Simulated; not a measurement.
**Geometry relaxation, with input and output: GaH2Cl (part 1 of 2)**

System: GaH2Cl, SMILES [H][Ga]([H])[Cl].
Method: CCSDTQ/STO-6G, RHF.

The run did not end well. The geometry comes from this level: GFN2-xTB.

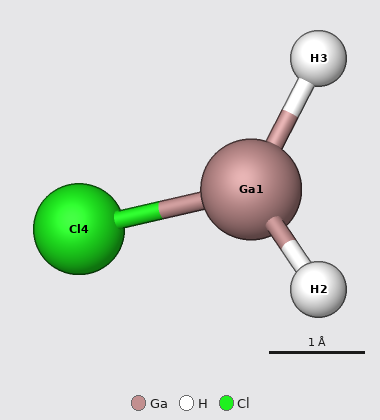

**Figure 1.** The structure as given in the input (ball-and-stick view, seen at a tilt; atoms are numbered from 1 in the order of the input). Sticks mark near contacts.

## Input
```yaml
crystal:
  periodic: [false, false, false]
  atoms:
    - symbol: Ga
      position_ang: [0.057870, 0.096670, -0.000620]
    - symbol: H
      position_ang: [1.622030, 0.103190, 0.012100]
    - symbol: H
      position_ang: [-0.675260, 1.478330, -0.019590]
    - symbol: Cl
      position_ang: [-1.004640, -1.678190, 0.008110]
basis:
  gaussian:
    orbitals: STO-6G.json
    fitting: {mean_field: x2c-jfit}
    nuclear_model: gaussian
correlation:
  method: ccsdtq
scf:
  lower_state_search: light
relax: {}
output: {orbitals: {seedname: orbitals}}
```

Machine: 1 thread of Intel Xeon @ 2.70GHz, 189 GiB of memory available, shared host.

Command:
```bash
dft run run.yaml --threads 1 --pin off --max-ram 3480MiB --events-out events.jsonl --progress --plain --runs-dir runs
```

## The program's output
```
The last accepted step is kept in runs//last_step.txt (removed where the run ends without a failure and the disk answers)
Functional definition: HF
  name "HF"
  exchange = exact_x
  correlation = 0
188 factors; integrals over basis functions are off by at most 1.8e1 eV
mean field evaluation 1: about -64225.7233 eV, gradient 1.0e2 eV
mean field evaluation 2: about -64241.3578 eV, gradient 4.7e1 eV
mean field evaluation 4: about -64250.2943 eV, gradient 1.8e0 eV
mean field evaluation 8: about -64250.3681 eV, gradient 3.0e-1 eV
mean field evaluation 16: about -64250.3710 eV, gradient 4.2e-2 eV
mean field evaluation 32: about -64250.3487 eV, gradient 7.2e-1 eV
mean field evaluation 64: about -64250.4165 eV, gradient 1.8e0 eV
mean field evaluation 96: about -64250.4499 eV, gradient 4.2e-1 eV
mean field evaluation 128: about -64250.4588 eV, gradient 2.0e0 eV
mean field evaluation 160: about -64250.4387 eV, gradient 1.3e0 eV
mean field evaluation 192: about -64250.0013 eV, gradient 5.0e0 eV
mean field evaluation 224: about -64249.8824 eV, gradient 2.3e-1 eV
mean field evaluation 256: about -64250.2445 eV, gradient 7.9e-4 eV
mean field -64250.48288986 eV, -2361.1616956607 hartree, gradient 9.4e-7 eV, S^2 0.000000; 14 other end points of the search recorded, 0 dependent functions left out; unrestricted orbitals would lower it
mean field evaluation 288: about -64250.2529 eV, gradient 3.3e0 eV
mean field evaluation 320: about -64250.3710 eV, gradient 3.1e-2 eV
mean field evaluation 352: about -64254.2747 eV, gradient 7.0e0 eV
mean field evaluation 384: about -64255.6274 eV, gradient 1.2e-2 eV
mean field evaluation 416: about -64255.4629 eV, gradient 3.1e0 eV
mean field evaluation 448: about -64250.3716 eV, gradient 1.2e-3 eV
mean field evaluation 480: about -64249.6905 eV, gradient 1.2e1 eV
determinant -64250.48288986 eV, -2361.1616956607 hartree, with singles and doubles -64256.31501820 eV, -2361.3760224243 hartree
determinant -64250.48239653 eV, -2361.1616775313 hartree, with singles and doubles -64256.31589084 eV, -2361.3760544932 hartree
determinant -64250.37163518 eV, -2361.1576071270 hartree, with singles and doubles -64257.64809631 eV, -2361.4250121411 hartree
determinant -64250.24447139 eV, -2361.1529339438 hartree, with singles and doubles -64253.15123026 eV, -2361.2597553618 hartree
determinant -64250.21330761 eV, -2361.1517886958 hartree, with singles and doubles -64253.04625912 eV, -2361.2558977435 hartree
determinant -64250.37163518 eV, -2361.1576071270 hartree, with singles and doubles -64257.64810943 eV, -2361.4250126233 hartree
determinant -64250.37163518 eV, -2361.1576071270 hartree, with singles and doubles -64256.79349464 eV, -2361.3936061089 hartree
determinant -64250.37163518 eV, -2361.1576071270 hartree, with singles and doubles -64256.79348199 eV, -2361.3936056442 hartree
mean field evaluation 512: about -64250.3716 eV, gradient 2.1e-8 eV
unrestricted determinant -64255.75320214 eV, -2361.3553760648 hartree, S^2 1.0186
14 core orbitals not correlated: weight in the atoms' cores, before any rotation towards them, 1.000 or more for the frozen orbitals, at most 0.000 for the correlated occupied ones
reference -64250.37163518 eV, -2361.1576071270 hartree; 11, 11 occupied and 4, 4 virtual orbitals, 188 factors
second order -2.83130121 eV of doubles, -0.00000000 eV of singles
cycle   1  -3.13673279 eV  change   -6.4e-1 eV  update   2.0e-1
cycle   2  -3.99214500 eV  change   -8.6e-1 eV  update   1.6e-1
cycle   3  -5.42353721 eV  change    -1.4e0 eV  update   1.5e-1
cycle   4  -5.90834078 eV  change   -4.8e-1 eV  update   1.1e-1
cycle   5  -6.03624889 eV  change   -1.3e-1 eV  update   1.2e-1
cycle   6  -6.83328812 eV  change   -8.0e-1 eV  update   5.3e-2
cycle   7  -6.65274324 eV  change    1.8e-1 eV  update   5.5e-2
cycle   8  -6.54331051 eV  change    1.1e-1 eV  update   3.3e-2
cycle   9  -6.59847581 eV  change   -5.5e-2 eV  update   3.0e-2
cycle  10  -6.61905087 eV  change   -2.1e-2 eV  update   3.0e-2
cycle  11  -6.58583539 eV  change    3.3e-2 eV  update   1.8e-2
cycle  12  -6.55155978 eV  change    3.4e-2 eV  update   1.7e-2
cycle  13  -6.53735375 eV  change    1.4e-2 eV  update   1.3e-2
cycle  14  -6.56463588 eV  change   -2.7e-2 eV  update   7.8e-3
cycle  15  -6.55014720 eV  change    1.4e-2 eV  update   6.2e-3
cycle  16  -6.55715627 eV  change   -7.0e-3 eV  update   6.3e-3
cycle  17  -6.56032077 eV  change   -3.2e-3 eV  update   3.5e-3
cycle  18  -6.55592417 eV  change    4.4e-3 eV  update   4.4e-3
cycle  19  -6.55609219 eV  change   -1.7e-4 eV  update   1.4e-3
cycle  20  -6.55691183 eV  change   -8.2e-4 eV  update   1.3e-3
cycle  21  -6.55706319 eV  change   -1.5e-4 eV  update   7.5e-4
cycle  22  -6.55642718 eV  change    6.4e-4 eV  update   4.2e-4
cycle  23  -6.55622101 eV  change    2.1e-4 eV  update   2.7e-4
cycle  24  -6.55617141 eV  change    5.0e-5 eV  update   1.6e-4
cycle  25  -6.55618609 eV  change   -1.5e-5 eV  update   1.1e-4
cycle  26  -6.55615355 eV  change    3.3e-5 eV  update   7.9e-5
cycle  27  -6.55615675 eV  change   -3.2e-6 eV  update   6.7e-5
cycle  28  -6.55620507 eV  change   -4.8e-5 eV  update   3.0e-5
cycle  29  -6.55621648 eV  change   -1.1e-5 eV  update   2.8e-5
cycle  30  -6.55621045 eV  change    6.0e-6 eV  update   1.9e-5
cycle  31  -6.55621857 eV  change   -8.1e-6 eV  update   1.9e-5
cycle  32  -6.55620720 eV  change    1.1e-5 eV  update   2.2e-5
cycle  33  -6.55621135 eV  change   -4.1e-6 eV  update   2.6e-5
cycle  34  -6.55620514 eV  change    6.2e-6 eV  update   1.6e-5
cycle  35  -6.55620333 eV  change    1.8e-6 eV  update   1.6e-5
cycle  36  -6.55620157 eV  change    1.8e-6 eV  update   1.6e-5
cycle  37  -6.55619312 eV  change    8.4e-6 eV  update   1.6e-5
cycle  38  -6.55619731 eV  change   -4.2e-6 eV  update   1.8e-5
cycle  39  -6.55619690 eV  change    4.1e-7 eV  update   2.7e-5
cycle  40  -6.55620266 eV  change   -5.8e-6 eV  update   1.3e-5
cycle  41  -6.55621532 eV  change   -1.3e-5 eV  update   1.6e-5
cycle  42  -6.55621077 eV  change    4.5e-6 eV  update   1.4e-5
cycle  43  -6.55620914 eV  change    1.6e-6 eV  update   1.9e-5
cycle  44  -6.55621827 eV  change   -9.1e-6 eV  update   7.6e-6
cycle  45  -6.55621440 eV  change    3.9e-6 eV  update   5.9e-6
cycle  46  -6.55621507 eV  change   -6.7e-7 eV  update   4.3e-6
cycle  47  -6.55621153 eV  change    3.5e-6 eV  update   3.5e-6
cycle  48  -6.55620997 eV  change    1.6e-6 eV  update   4.7e-6
cycle  49  -6.55620894 eV  change    1.0e-6 eV  update   2.6e-6
cycle  50  -6.55621011 eV  change   -1.2e-6 eV  update   1.6e-6
cycle  51  -6.55620954 eV  change    5.7e-7 eV  update   1.2e-6
WARN: these amplitudes may be one of several solutions (largest doubles amplitude 1.12, level shift 2.30 eV)
the calculation of the forces begins
WARN: the results are in doubt because the forces depend on a large response of the orbitals (multiplier 0.020) and may be wrong
relax step   1: F+E_penalty+E_count = -64256.92784472 eV  Δ(F+E_penalty+E_count) = +0.000e0 eV  max|allowed force component| = 2.956e0 eV/Å  Δτ_max = 0.0000 Å  (1359 SCF iters, accepted)
188 factors; integrals over basis functions are off by at most 1.8e1 eV
mean field evaluation 544: about -64250.9357 eV, gradient 2.1e-1 eV
mean field evaluation 576: about -64250.8084 eV, gradient 3.1e0 eV
mean field evaluation 608: about -64250.7102 eV, gradient 3.8e0 eV
mean field evaluation 640: about -64250.8532 eV, gradient 2.0e0 eV
mean field evaluation 672: about -64250.3990 eV, gradient 7.4e0 eV
mean field evaluation 704: about -64250.4703 eV, gradient 3.9e0 eV
mean field evaluation 736: about -64250.7058 eV, gradient 1.4e0 eV
mean field evaluation 768: about -64241.4854 eV, gradient 7.6e-3 eV
mean field evaluation 800: about -64250.8356 eV, gradient 1.6e-6 eV
mean field evaluation 832: about -64250.8356 eV, gradient 8.0e-3 eV
mean field -64250.93640612 eV, -2361.1783620759 hartree, gradient 2.6e-6 eV, S^2 0.000000; 15 other end points of the search recorded, 0 dependent functions left out; unrestricted orbitals would lower it
mean field evaluation 864: about -64250.5380 eV, gradient 2.6e0 eV
mean field evaluation 896: about -64256.0143 eV, gradient 4.6e-4 eV
mean field evaluation 928: about -64250.9050 eV, gradient 1.5e0 eV
mean field evaluation 960: about -64255.9290 eV, gradient 4.8e-3 eV
mean field evaluation 992: about -64242.7332 eV, gradient 1.3e1 eV
mean field evaluation 1024: about -64250.8356 eV, gradient 1.7e-3 eV
mean field evaluation 1056: about -64250.8356 eV, gradient 2.8e-3 eV
determinant -64250.93640612 eV, -2361.1783620759 hartree, with singles and doubles -64255.16668567 eV, -2361.3338219819 hartree
determinant -64250.93506911 eV, -2361.1783129416 hartree, with singles and doubles -64255.13185254 eV, -2361.3325418883 hartree
determinant -64250.85922610 eV, -2361.1755257625 hartree, with singles and doubles -64254.82283854 eV, -2361.3211858333 hartree
determinant -64250.83556779 eV, -2361.1746563356 hartree, with singles and doubles -64256.85670476 eV, -2361.3959290380 hartree
determinant -64250.83556779 eV, -2361.1746563356 hartree, with singles and doubles -64256.85677856 eV, -2361.3959317501 hartree
determinant -64250.83556779 eV, -2361.1746563356 hartree, with singles and doubles -64257.07258481 eV, -2361.4038624838 hartree
determinant -64250.83556779 eV, -2361.1746563356 hartree, with singles and doubles -64257.07258492 eV, -2361.4038624878 hartree
unrestricted determinant -64256.04164209 eV, -2361.3659760375 hartree, S^2 1.0159
14 core orbitals not correlated: weight in the atoms' cores, before any rotation towards them, 1.000 or more for the frozen orbitals, at most 0.000 for the correlated occupied ones
reference -64250.83556779 eV, -2361.1746563356 hartree; 11, 11 occupied and 4, 4 virtual orbitals, 188 factors
second order -2.77333604 eV of doubles, -0.00000000 eV of singles
cycle   1  -2.90821893 eV  change   -2.6e-1 eV  update   2.4e-1
cycle   2  -3.79580538 eV  change   -8.9e-1 eV  update   2.0e-1
cycle   3  -4.76402267 eV  change   -9.7e-1 eV  update   1.7e-1
cycle   4  -5.73580340 eV  change   -9.7e-1 eV  update   1.4e-1
cycle   5  -5.77316146 eV  change   -3.7e-2 eV  update   2.2e-1
cycle   6  -6.45986200 eV  change   -6.9e-1 eV  update   9.6e-2
cycle   7  -6.71273715 eV  change   -2.5e-1 eV  update   1.0e-1
cycle   8  -6.35439542 eV  change    3.6e-1 eV  update   5.8e-2
cycle   9  -6.31147611 eV  change    4.3e-2 eV  update   4.3e-2
cycle  10  -6.46985951 eV  change   -1.6e-1 eV  update   4.2e-2
cycle  11  -6.46376102 eV  change    6.1e-3 eV  update   2.7e-2
cycle  12  -6.40226342 eV  change    6.1e-2 eV  update   2.3e-2
cycle  13  -6.35621519 eV  change    4.6e-2 eV  update   1.5e-2
cycle  14  -6.37306385 eV  change   -1.7e-2 eV  update   9.9e-3
cycle  15  -6.37987553 eV  change   -6.8e-3 eV  update   6.7e-3
cycle  16  -6.39028749 eV  change   -1.0e-2 eV  update   5.5e-3
cycle  17  -6.39327835 eV  change   -3.0e-3 eV  update   4.1e-3
cycle  18  -6.39025720 eV  change    3.0e-3 eV  update   4.3e-3
cycle  19  -6.39039869 eV  change   -1.4e-4 eV  update   2.1e-3
cycle  20  -6.39005611 eV  change    3.4e-4 eV  update   1.3e-3
cycle  21  -6.38960417 eV  change    4.5e-4 eV  update   9.3e-4
cycle  22  -6.38960713 eV  change   -3.0e-6 eV  update   5.9e-4
cycle  23  -6.39020912 eV  change   -6.0e-4 eV  update   5.8e-4
cycle  24  -6.39024416 eV  change   -3.5e-5 eV  update   1.9e-4
cycle  25  -6.39009317 eV  change    1.5e-4 eV  update   2.0e-4
cycle  26  -6.39006462 eV  change    2.9e-5 eV  update   1.6e-4
cycle  27  -6.39007707 eV  change   -1.2e-5 eV  update   1.2e-4
cycle  28  -6.39009950 eV  change   -2.2e-5 eV  update   1.2e-4
cycle  29  -6.39012650 eV  change   -2.7e-5 eV  update   1.1e-4
cycle  30  -6.39005662 eV  change    7.0e-5 eV  update   1.5e-4
cycle  31  -6.38998736 eV  change    6.9e-5 eV  update   1.2e-4
cycle  32  -6.39008767 eV  change   -1.0e-4 eV  update   1.8e-4
cycle  33  -6.39025686 eV  change   -1
[... cut ...]
ion 1184: about -64250.9977 eV, gradient 4.0e0 eV
mean field evaluation 1216: about -64240.0377 eV, gradient 2.1e1 eV
mean field evaluation 1248: about -64251.0482 eV, gradient 5.5e-1 eV
mean field evaluation 1280: about -64250.9994 eV, gradient 4.9e-2 eV
mean field evaluation 1312: about -64230.5748 eV, gradient 4.6e1 eV
mean field evaluation 1344: about -64241.3810 eV, gradient 1.1e-1 eV
mean field evaluation 1376: about -64250.8315 eV, gradient 2.4e0 eV
mean field -64251.11318089 eV, -2361.1848584291 hartree, gradient 2.0e-6 eV, S^2 0.000000; 16 other end points of the search recorded, 0 dependent functions left out; unrestricted orbitals would lower it
mean field evaluation 1408: about -64256.0296 eV, gradient 1.9e0 eV
determinant -64251.11318089 eV, -2361.1848584291 hartree, with singles and doubles -64252.76670997 eV, -2361.2456245020 hartree
determinant -64251.11099678 eV, -2361.1847781644 hartree, with singles and doubles -64252.77059507 eV, -2361.2457672768 hartree
determinant -64251.04245410 eV, -2361.1822592676 hartree, with singles and doubles -64253.02861832 eV, -2361.2552494561 hartree
determinant -64251.11318089 eV, -2361.1848584291 hartree, with singles and doubles -64253.79957686 eV, -2361.2835816600 hartree
determinant -64251.11099678 eV, -2361.1847781644 hartree, with singles and doubles -64253.79748425 eV, -2361.2835047579 hartree
determinant -64251.04245410 eV, -2361.1822592676 hartree, with singles and doubles -64253.99079679 eV, -2361.2906088627 hartree
mean field evaluation 1440: about -64250.9998 eV, gradient 1.1e-1 eV
mean field evaluation 1472: about -64250.2105 eV, gradient 7.6e0 eV
mean field evaluation 1504: about -64251.0425 eV, gradient 5.3e-3 eV
mean field evaluation 1536: about -64256.0464 eV, gradient 1.6e-1 eV
mean field evaluation 1568: about -64247.2479 eV, gradient 1.1e1 eV
mean field evaluation 1600: about -64256.0233 eV, gradient 9.4e-2 eV
unrestricted determinant -64256.09037686 eV, -2361.3677670072 hartree, S^2 1.0143
14 core orbitals not correlated: weight in the atoms' cores, before any rotation towards them, 1.000 or more for the frozen orbitals, at most 0.000 for the correlated occupied ones
reference -64251.04245410 eV, -2361.1822592676 hartree; 11, 11 occupied and 4, 4 virtual orbitals, 188 factors
second order -2.67908851 eV of doubles, -0.00000000 eV of singles
cycle   1  -2.58956089 eV  change    9.0e-2 eV  update   2.7e-1
cycle   2  -3.58562192 eV  change    -1.0e0 eV  update   2.4e-1
cycle   3  -4.13715524 eV  change   -5.5e-1 eV  update   1.8e-1
cycle   4  -4.88005514 eV  change   -7.4e-1 eV  update   1.5e-1
cycle   5  -5.44500021 eV  change   -5.6e-1 eV  update   2.0e-1
```

Timing: the run behind this (4 atoms in its input) was stopped at its time limit after 4.8 min of wall time on one thread of Intel Xeon at 2.7 GHz. The machine was shared, so the time is rough. The program was a development build.
